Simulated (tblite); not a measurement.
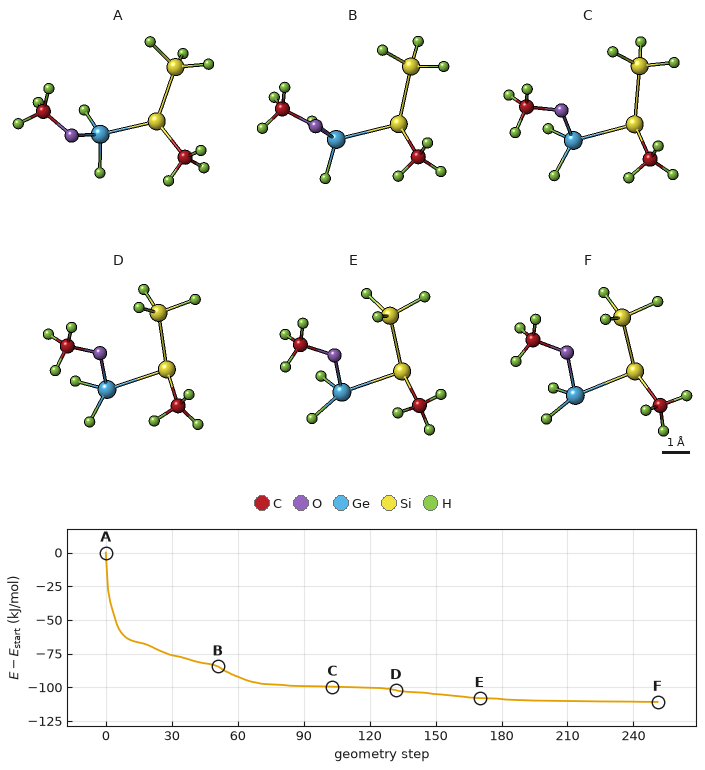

Frames of a relaxation of C$_{2}$H$_{11}$GeOSi$_{2}$ (multiplicity 2), marked on the history of the run. Style: ball-and-stick. Shown face on.

The calculation used GFN2-xTB geometry optimisation, gas phase (tblite 0.8.0). 

Describe the path.

Answer. The energy falls by 110.8 kJ/mol in 251 geometry steps. An H atom moves most after the best rigid fit: 2.09 Å. Largest moves by element: H 2.09 Å, O 1.61 Å, C 1.03 Å, Si 1.02 Å, Ge 0.68 Å. Some distances before and after: O–Si 4.719 → 2.484 Å, Si–Si 2.146 → 2.357 Å, Ge–Si 2.252 → 2.421 Å, C–Si 1.819 → 1.924 Å. Among the angles between lasting bonds that change: Si–Ge–H 108.1° → 142.8°, O–Ge–Si 110.0° → 77.7°, Ge–Si–Si 120.8° → 100.1°. Among other motions, groups turn about C–O by about 95°, Ge–O by about 65°. Cost: 2 s on 1 thread of Arm Neoverse V2 (shared host). From step 0 to 51: a Si atom moves most (0.74 Å), energy −84.5 kJ/mol. From step 51 to 103: the O atom moves most (0.83 Å), energy −15.0 kJ/mol. From step 103 to 132: an H atom moves most (1.04 Å), energy −2.55 kJ/mol. From step 132 to 170: an H atom moves most (0.70 Å), energy −5.88 kJ/mol. From step 170 to 251: an H atom moves most (0.60 Å), energy −2.86 kJ/mol.

| step | E − E(0), kJ/mol |
| --- | --- |
| 0 | 0.00 |
| 1 | -27.32 |
| 2 | -36.43 |
| 3 | -42.34 |
| 4 | -47.80 |
| 5 | -53.09 |
| 6 | -56.72 |
| 7 | -59.26 |
| 8 | -61.18 |
| 9 | -62.67 |
| 10 | -63.83 |
| 23 | -71.55 |
| 35 | -77.87 |
| 48 | -82.89 |
| 61 | -92.68 |
| 73 | -97.58 |
| 86 | -98.91 |
| 99 | -99.28 |
| 111 | -99.77 |
| 124 | -100.37 |
| 137 | -103.29 |
| 150 | -104.99 |
| 162 | -106.76 |
| 175 | -108.16 |
| 188 | -109.41 |
| 200 | -109.83 |
| 213 | -110.12 |
| 226 | -110.41 |
| 238 | -110.52 |
| 251 | -110.79 |
